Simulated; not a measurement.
**BNH₄ClO: geometry relaxation (part 1 of 2)**

The run: geometry relaxation of BNH₄ClO, multiplicity 2. Method and program: UHF/6-31G*.

The input holds or restrains some coordinates. It belongs to a series of runs on one base structure; here: pulled along the bonds that form and break, towards end B. Figures and captions count atoms from 1; the log counts them from 0 in places.

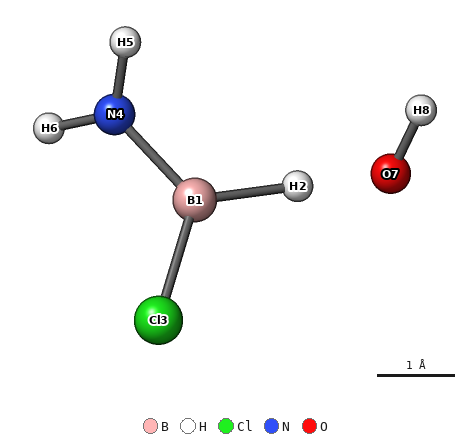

**Figure 1.** The structure as given in the input (ball-and-stick view, seen at a tilt; atoms are numbered from 1 in the order of the input). Bond lengths as drawn: B–Cl 1.86 Å, B–H 1.44 Å, B–N 1.55 Å, H–N 1.06 Å and H–O 1.01 Å.

Input
```yaml
crystal:
  periodic: [false, false, false]
  atoms:
    - { symbol: B, position_ang: [0.0, 0.0, 0.0] }
    - { symbol: H, position_ang: [0.0, 0.0, 1.44] }
    - { symbol: Cl, position_ang: [1.6108, 0.0, -0.93] }
    - { symbol: "N", position_ang: [-1.3423, 0.0, -0.775] }
    - { symbol: H, position_ang: [-2.0112, -0.8164, -0.6764] }
    - { symbol: H, position_ang: [-1.5914, 0.8164, -1.4036] }
    - { symbol: O, position_ang: [0.0, 0.0, 2.75] }
    - { symbol: H, position_ang: [-0.5144, -0.8011, 3.0871] }
magnetization:
  spin_polarized: true
  initial_magnetization: 1
basis:
  gaussian: { orbitals: "6-31G*" }
hamiltonian:
  xc: hf
relax:
  f_tol: 0.15
  max_steps: 25
  restrain:
    - { distance: [1, 6], at: 1.01, k: 30.0 }
    - { distance: [0, 1], at: 2.39, k: 30.0 }
output:
  orbitals: {}
```

Run on 1 thread of Arm Neoverse V2, 24 GiB of memory available, shared host.

Launch command:
```bash
dft run input.yaml --threads 1 --pin off --max-ram 2048MiB --backend cpu --events-out ev --progress --plain --runs-dir out
```

What the program printed
```
The last accepted step is kept in [file] (removed where the run ends without a failure and the disk answers)
Engine: dft, aarch64-unknown-linux-gnu
Functional definition: HF
  exchange = exact_x
  correlation = 0
784 factors; integrals over basis functions are off by at most 5.3e-4 eV
mean field evaluation 1: about -16749.3982 eV, gradient 3.0e1 eV
mean field evaluation 2: about -16749.4294 eV, gradient 3.0e1 eV
mean field evaluation 4: about -16754.1903 eV, gradient 3.7e0 eV
mean field evaluation 8: about -16754.6775 eV, gradient 4.6e-1 eV
mean field evaluation 16: about -16754.6903 eV, gradient 3.0e-5 eV
mean field evaluation 32: about -16753.4289 eV, gradient 4.9e0 eV
mean field evaluation 64: about -16753.5988 eV, gradient 2.1e0 eV
mean field evaluation 96: about -16749.1296 eV, gradient 3.2e0 eV
mean field evaluation 128: about -16753.6781 eV, gradient 3.5e-3 eV
mean field -16754.69027427 eV, -615.7235108426 hartree, gradient 3.0e-5 eV, S^2 0.796685; 0 other end points of the search recorded, 0 dependent functions left out
the calculation of the forces begins
reference -16754.69027427 eV, -615.7235108426 hartree; 21, 20 occupied and 51, 52 virtual orbitals, 784 factors
relax step   1: F+E_penalty+E_count = -16754.69027427 eV  Δ(F+E_penalty+E_count) = +0.000e0 eV  max|allowed force component| = 2.550e0 eV/Å  E_restraint = 14.88750000 eV  max|allowed force component, restraints' pulls added| = 3.539e1 eV/Å  Δτ_max = 0.0000 Å  (173 SCF iters, accepted)
  distance H 1 - O 6 = 1.3100 Å
  distance B 0 - H 1 = 1.4400 Å
these checks for a lower state are left out or cut short: starts, cluster_reference, orbital_swaps, neighbouring_geometries, increment
784 factors; integrals over basis functions are off by at most 3.9e-4 eV
mean field -16755.54780265 eV, -615.7550244293 hartree, gradient 2.9e-5 eV, S^2 0.768761; 0 other end points of the search recorded, 0 dependent functions left out
[... from here on the field's lines of each further geometry are left out, up to the last ...]
relax step   2: F+E_penalty+E_count = -16755.54780265 eV  Δ(F+E_penalty+E_count) = -8.575e-1 eV  max|allowed force component| = 4.757e0 eV/Å  E_restraint = 5.11442065 eV  max|allowed force component, restraints' pulls added| = 2.569e1 eV/Å  Δτ_max = 0.1947 Å  (55 SCF iters, accepted)
relax step   3: F+E_penalty+E_count = -16756.20307582 eV  Δ(F+E_penalty+E_count) = -6.553e-1 eV  max|allowed force component| = 4.946e0 eV/Å  E_restraint = 1.11469152 eV  max|allowed force component, restraints' pulls added| = 8.326e0 eV/Å  Δτ_max = 0.1950 Å  (49 SCF iters, accepted)
relax step   4: F+E_penalty+E_count = -16756.82253812 eV  Δ(F+E_penalty+E_count) = -6.195e-1 eV  max|allowed force component| = 1.444e0 eV/Å  E_restraint = 0.04408936 eV  max|allowed force component, restraints' pulls added| = 1.427e0 eV/Å  Δτ_max = 0.1942 Å  (47 SCF iters, accepted)
relax step   5: F+E_penalty+E_count = -16757.11803205 eV  Δ(F+E_penalty+E_count) = -2.955e-1 eV  max|allowed force component| = 1.743e0 eV/Å  E_restraint = 0.04172336 eV  max|allowed force component, restraints' pulls added| = 1.645e0 eV/Å  Δτ_max = 0.1948 Å  (39 SCF iters, accepted)
relax step   6: F+E_penalty+E_count = -16757.04460127 eV  Δ(F+E_penalty+E_count) = +7.343e-2 eV  max|allowed force component| = 2.814e0 eV/Å  E_restraint = 0.00113452 eV  max|allowed force component, restraints' pulls added| = 2.560e0 eV/Å  Δτ_max = 0.1939 Å  (39 SCF iters, rejected (line search))
relax step   7: F+E_penalty+E_count = -16757.16515454 eV  Δ(F+E_penalty+E_count) = -4.712e-2 eV  max|allowed force component| = 1.435e0 eV/Å  E_restraint = 0.02289844 eV  max|allowed force component, restraints' pulls added| = 6.577e-1 eV/Å  Δτ_max = 0.0942 Å  (41 SCF iters, accepted)
relax step   8: F+E_penalty+E_count = -16757.19968794 eV  Δ(F+E_penalty+E_count) = -3.453e-2 eV  max|allowed force component| = 1.351e0 eV/Å  E_restraint = 0.02284791 eV  max|allowed force component, restraints' pulls added| = 3.772e-1 eV/Å  Δτ_max = 0.0999 Å  (41 SCF iters, accepted)
relax step   9: F+E_penalty+E_count = -16757.21558836 eV  Δ(F+E_penalty+E_count) = -1.590e-2 eV  max|allowed force component| = 1.453e0 eV/Å  E_restraint = 0.01826320 eV  max|allowed force component, restraints' pulls added| = 3.979e-1 eV/Å  Δτ_max = 0.1200 Å  (40 SCF iters, accepted)
relax step  10: F+E_penalty+E_count = -16757.15679643 eV  Δ(F+E_penalty+E_count) = +5.879e-2 eV  max|allowed force component| = 2.942e0 eV/Å  E_restraint = 0.01508055 eV  max|allowed force component, restraints' pulls added| = 2.672e0 eV/Å  Δτ_max = 0.1835 Å  (39 SCF iters, rejected (line search))
relax step  11: F+E_penalty+E_count = -16757.23597066 eV  Δ(F+E_penalty+E_count) = -2.038e-2 eV  max|allowed force component| = 1.329e0 eV/Å  E_restraint = 0.01994023 eV  max|allowed force component, restraints' pulls added| = 3.058e-1 eV/Å  Δτ_max = 0.0918 Å  (40 SCF iters, accepted)
relax step  12: F+E_penalty+E_count = -16757.24576990 eV  Δ(F+E_penalty+E_count) = -9.799e-3 eV  max|allowed force component| = 1.289e0 eV/Å  E_restraint = 0.02053202 eV  max|allowed force component, restraints' pulls added| = 2.108e-1 eV/Å  Δτ_max = 0.0650 Å  (41 SCF iters, accepted)
relax step  13: F+E_penalty+E_count = -16757.22739336 eV  Δ(F+E_penalty+E_count) = +1.838e-2 eV  max|allowed force component| = 1.680e0 eV/Å  E_restraint = 0.01093704 eV  max|allowed force component, restraints' pulls added| = 1.508e0 eV/Å  Δτ_max = 0.1457 Å  (41 SCF iters, rejected (line search))
relax step  14: F+E_penalty+E_count = -16757.25684275 eV  Δ(F+E_penalty+E_count) = -1.107e-2 eV  max|allowed force component| = 1.244e0 eV/Å  E_restraint = 0.02098220 eV  max|allowed force component, restraints' pulls added| = 1.599e-1 eV/Å  Δτ_max = 0.0729 Å  (40 SCF iters, accepted)
relax step  15: F+E_penalty+E_count = -16757.26653531 eV  Δ(F+E_penalty+E_count) = -9.693e-3 eV  max|allowed force component| = 1.226e0 eV/Å  E_restraint = 0.02063371 eV  max|allowed force component, restraints' pulls added| = 1.816e-1 eV/Å  Δτ_max = 0.0749 Å  (40 SCF iters, accepted)
relax step  16: F+E_penalty+E_count = -16757.26296950 eV  Δ(F+E_penalty+E_count) = +3.566e-3 eV  max|allowed force component| = 1.438e0 eV/Å  E_restraint = 0.01280405 eV  max|allowed force component, restraints' pulls added| = 6.749e-1 eV/Å  Δτ_max = 0.1101 Å  (40 SCF iters, accepted)
relax step  17: F+E_penalty+E_count = -16757.29615210 eV  Δ(F+E_penalty+E_count) = -3.318e-2 eV  max|allowed force component| = 1.180e0 eV/Å  E_restraint = 0.02088877 eV  max|allowed force component, restraints' pulls added| = 2.327e-1 eV/Å  Δτ_max = 0.1612 Å  (40 SCF iters, accepted)
relax step  18: F+E_penalty+E_count = -16757.30279088 eV  Δ(F+E_penalty+E_count) = -6.639e-3 eV  max|allowed force component| = 1.107e0 eV/Å  E_restraint = 0.02226716 eV  max|allowed force component, restraints' pulls added| = 1.590e-1 eV/Å  Δτ_max = 0.0407 Å  (43 SCF iters, accepted)
relax step  19: F+E_penalty+E_count = -16757.23061799 eV  Δ(F+E_penalty+E_count) = +7.217e-2 eV  max|allowed force component| = 2.593e0 eV/Å  E_restraint = 0.00075085 eV  max|allowed force component, restraints' pulls added| = 2.597e0 eV/Å  Δτ_max = 0.1952 Å  (39 SCF iters, rejected (line search))
relax step  20: F+E_penalty+E_count = -16757.31180350 eV  Δ(F+E_penalty+E_count) = -9.013e-3 eV  max|allowed force component| = 1.039e0 eV/Å  E_restraint = 0.02111880 eV  max|allowed force component, restraints' pulls added| = 1.125e-1 eV/Å  Δτ_max = 0.0936 Å  (41 SCF iters, accepted)
relax step  21: F+E_penalty+E_count = -16757.31332922 eV  Δ(F+E_penalty+E_count) = -1.526e-3 eV  max|allowed force component| = 1.153e0 eV/Å  E_restraint = 0.01519294 eV  max|allowed force component, restraints' pulls added| = 5.227e-1 eV/Å  Δτ_max = 0.0985 Å  (43 SCF iters, accepted)
relax step  22: F+E_penalty+E_count = -16757.32396811 eV  Δ(F+E_penalty+E_count) = -1.064e-2 eV  max|allowed force component| = 9.619e-1 eV/Å  E_restraint = 0.02086143 eV  max|allowed force component, restraints' pulls added| = 1.838e-1 eV/Å  Δτ_max = 0.1358 Å  (39 SCF iters, accepted)
the calculation of the forces begins
reference -16757.33600675 eV, -615.8207397178 hartree; 21, 20 occupied and 51, 52 virtual orbitals, 784 factors
relax step  23: F+E_penalty+E_count = -16757.33600675 eV  Δ(F+E_penalty+E_count) = -1.204e-2 eV  max|allowed force component| = 8.262e-1 eV/Å  E_restraint = 0.02392251 eV  max|allowed force component, restraints' pulls added| = 1.178e-1 eV/Å  Δτ_max = 0.0515 Å  (42 SCF iters, accepted)
  distance H 1 - O 6 = 0.9705 Å
  distance B 0 - H 1 = 2.3960 Å
```

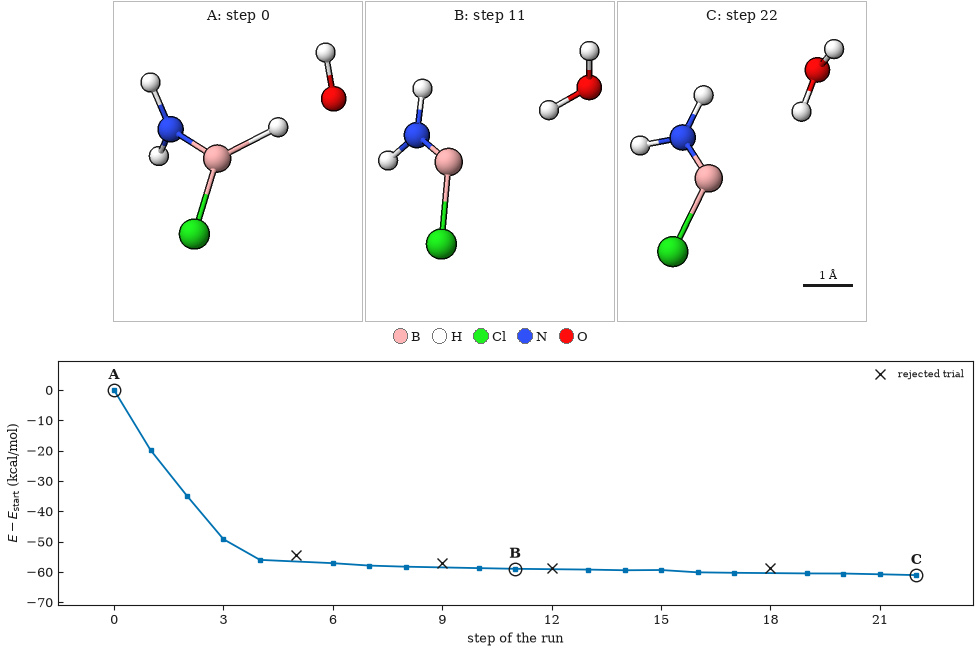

**Figure 2.** Frames of the restrained relaxation (ball-and-stick view, seen at a tilt) above the curves, on which the letters mark them (the first geometry is step 0 here and step 1 in the log).

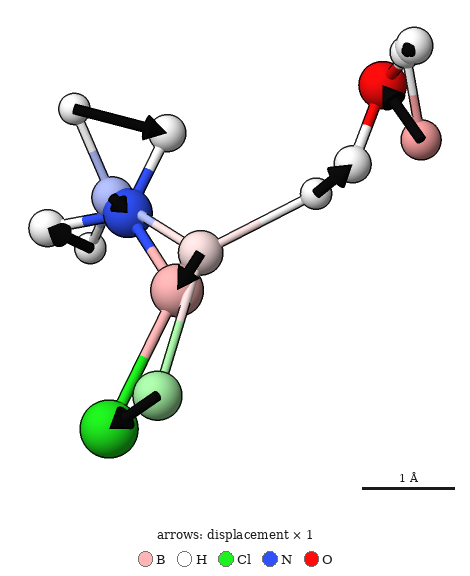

**Figure 3.** Start (faint) and end (solid) with the displacements as black arrows, at true length (ball-and-stick view, seen at a tilt). The two geometries are laid on each other by the best rigid fit. Over 22 geometry steps the energy falls by 61.0 kcal/mol. Largest force component: 2.5 eV/Å at the start, 0.83 eV/Å at the end. The line search rejected the trial steps at points 5, 9, 12, 18 (counted from 0) and went back. The atom that moves furthest after the best rigid fit is H5 (1.08 Å). By element the largest moves are H 1.08 Å, O 0.82 Å, Cl 0.73 Å, B 0.48 Å, N 0.27 Å. Among the contacts that change: B1–H2 1.440 → 2.396 Å, H2–O7 1.310 → 0.971 Å, B1–N4 1.550 → 1.373 Å, B1–Cl3 1.860 → 1.766 Å. New bonds form: H2–O7 (1.31 → 0.97 Å). Among the angles that change: H5–N4–H6 120.0° → 114.7°, Cl3–B1–N4 120.0° → 124.7°, B1–N4–H6 120.0° → 123.6°. (Atoms are counted from 1 in the order of the input.)

```
784 factors; integrals over basis functions are off by at most 4.1e-4 eV
mean field -16757.33600675 eV, -615.8207397178 hartree, gradient 2.7e-5 eV, S^2 0.756682; 1 other end points of the search recorded, 0 dependent functions left out
the calculation of the forces begins
reference -16757.33600675 eV, -615.8207397178 hartree; 21, 20 occupied and 51, 52 virtual orbitals, 784 factors
Total energy: -16757.33600675 eV, -615.8207397178 hartree
Atom 0 at     0.231636     0.123012    -0.408751 Å, force     0.043724    -0.015689    -0.122110 eV/Å
Atom 1 at    -0.007790    -0.116109     1.963265 Å, force    -0.825775    -0.125209     0.826222 eV/Å
Atom 2 at     1.495691     0.278954    -1.632761 Å, force     0.000214     0.030412    -0.030851 eV/Å
Atom 3 at    -1.113287     0.054873    -0.677040 Å, force    -0.035002    -0.107662    -0.004803 eV/Å
Atom 4 at    -1.784229    -0.089029     0.047564 Å, force     0.045548     0.062740     0.041280 eV/Å
Atom 5 at    -1.493532     0.069578    -1.600173 Å, force    -0.000951     0.027463     0.005468 eV/Å
Atom 6 at    -0.745814    -0.249868     2.579173 Å, force     0.782758     0.145232    -0.705279 eV/Å
Atom 7 at    -0.431174    -0.872511     3.220824 Å, force    -0.010515    -0.017286    -0.009926 eV/Å
Dipole moment:    -0.240231    -0.262222     0.062794 e Å
```

The run behind this (8 atoms in its input) took 37 s (wall time) on one thread of Arm Neoverse V2. The machine was shared, and the program was a development build.
